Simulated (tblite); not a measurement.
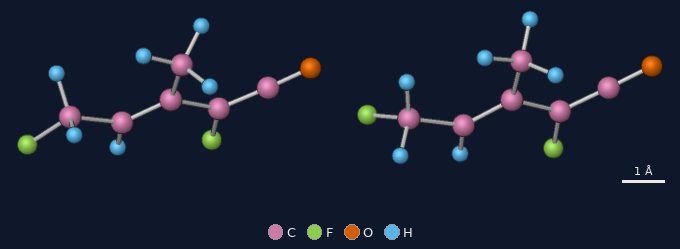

Two geometries of C₆H₆F₂O, drawn at one scale. One is the start of a relaxation, the other its converged end. The picture is a ball-and-stick view, seen from a free direction.

Theory: GFN2-xTB geometry optimisation, gas phase (tblite). 

### Which geometry has the lower energy?

The left one is the relaxed one. After 102 geometry steps the energy has fallen by 0.072 eV. The atom that moves furthest after the best rigid fit is an F atom (0.78 Å). By element the largest moves are F 0.78 Å, H 0.72 Å, O 0.20 Å, C 0.11 Å. Some distances before and after: C–H 1.103 → 1.085 Å, C–H 1.080 → 1.098 Å, C–C 1.510 → 1.495 Å, C–F 1.350 → 1.364 Å. Bond angles that change, for instance: H–C–H 105.8° → 108.5°, C–C–O 179.1° → 176.3°, C–C–H 111.8° → 114.4°. Groups turn about C–C by about 45°. Cost: 0.59 s on 1 thread of Arm Neoverse V1, on a shared host.
